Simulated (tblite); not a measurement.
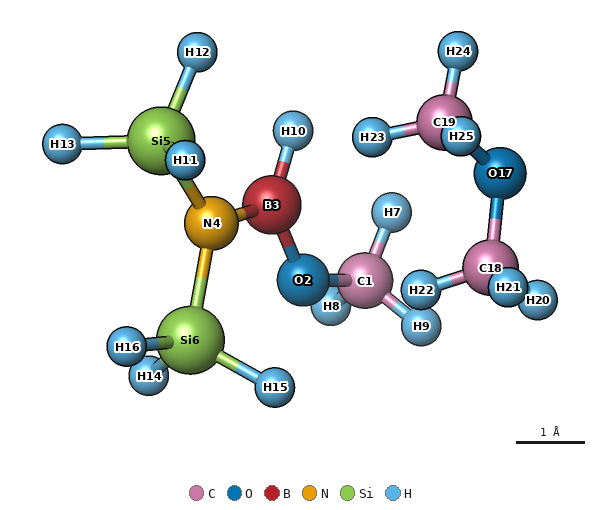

Fig. 1: The input geometry (ball-and-stick view, seen at a tilt; atoms are numbered from 1 in the order of the input).

**Run report: C3H16BNO2Si2, frequency calculation**

- system: C3H16BNO2Si2
- method: GFN2-xTB harmonic vibrations, gas phase (tblite 0.8.0)

Input:
```
{"job": {"kind": "ir", "xc": "GFN2-xTB", "basis": "xTB"}, "charge": 0, "multiplicity": 1}
C      2.547602    -0.229755     0.617131
O      1.186896     0.103995     0.666266
B      0.185839    -0.649336     0.165814
N     -1.096946    -0.071545     0.324566
Si    -2.576712    -0.788005    -0.236850
Si    -1.032435     1.452833     1.197454
H      2.715792    -1.120672     0.006903
H      2.911214    -0.413015     1.632484
H      3.100459     0.610037     0.188492
H      0.364120    -1.688839    -0.358179
H     -3.233157     0.170389    -1.134467
H     -2.244023    -2.011101    -0.966387
H     -3.428197    -1.088134     0.918804
H     -0.488454     1.231980     2.535056
H     -0.254655     2.430424     0.434539
H     -2.428077     1.893346     1.280829
O      1.336618     0.234837    -3.248630
C      1.435358     1.498833    -2.644177
C      0.007128    -0.158417    -3.474180
H      2.497906     1.711804    -2.541609
H      0.969261     2.272332    -3.268664
H      0.958060     1.506949    -1.656992
H     -0.552554    -0.233985    -2.533453
H      0.049420    -1.135061    -3.952103
H     -0.506938     0.549371    -4.137291
```

The first line tells a small driver script what to run in tblite; the rest is the geometry in Å.

Machine: 1 CPU thread, shared host.

Launch command:
```bash
OMP_NUM_THREADS=1 python <driver script> task.json out
```

The program's output:
```
mode    cm-1     km/mol
  1      12.9      1.23
  2      18.7      4.01
  3      24.3      0.20
  4      44.5      0.77
  5      62.9      1.09
  6      72.2      0.19
  7      76.0      0.23
  8      95.3      5.72
  9     103.9      4.46
 10     132.9      3.36
 11     149.3      0.45
 12     202.5      2.02
 13     205.0      1.59
 14     220.7      0.29
 15     252.4      9.27
 16     294.3      2.39
 17     325.3      7.24
 18     398.9      3.34
 19     413.4      3.62
 20     564.9     17.77
 21     578.1      1.79
 22     580.6      7.25
 23     609.4    194.82
 24     667.6     52.86
 25     764.1    162.02
 26     769.7     49.81
 27     772.3    125.35
 28     786.3     30.86
 29     794.1    471.70
 30     799.4    491.92
 31     821.7    396.53
 32     955.0     39.16
 33     957.8     35.67
 34    1001.7    242.30
 35    1063.4    102.88
 36    1079.9     17.97
 37    1122.3      3.34
 38    1130.2     60.58
 39    1135.6      3.74
 40    1139.6      6.06
 41    1154.3     11.47
 42    1229.4     12.29
 43    1236.7     36.72
 44    1301.8    872.72
 45    1405.3      1.27
 46    1409.9      7.72
 47    1412.7      8.56
 48    1467.2      0.09
 49    1471.9      8.23
 50    1472.1      5.11
 51    1479.6      5.96
 52    1487.9      3.37
 53    1495.2      0.76
 54    2205.3    241.21
 55    2216.6    102.02
 56    2230.7    590.62
 57    2243.0    326.59
 58    2258.2    312.33
 59    2269.4    298.15
 60    2552.7    204.89
 61    2894.0     97.82
 62    2894.2     19.09
 63    2918.6     27.80
 64    2927.4     50.18
 65    2945.0     35.35
 66    2957.5     30.82
 67    2966.6     39.64
 68    3025.3     20.76
 69    3030.0     18.00
ZPE 489.016  H(298)-E 535.776  G(298)-E 374.963 kJ/mol  S 539.37 J/(mol K)
```

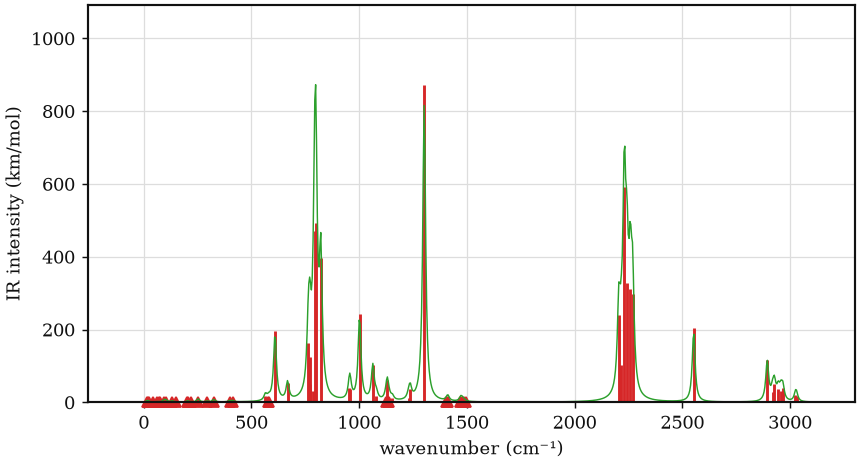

Fig. 2: Harmonic infrared spectrum, unscaled: sticks (degenerate modes added up, dark ones marked on the axis) with a Lorentzian envelope of 16 cm⁻¹ full width, scaled to the tallest stick. 69 modes from 13 to 3030 cm⁻¹, none imaginary. The strongest line is at 1302 cm⁻¹ (873 km/mol).

Summary:

| quantity | value |
| --- | --- |
| outcome | converged |
| total energy | −828.3426 eV |
| zero-point energy | 116.8770 kcal/mol |
| wall time | 0.91 s |
| peak memory | 0.49 GiB |

Hardware used: one thread of AMD EPYC 9R45. The machine was shared with other jobs.
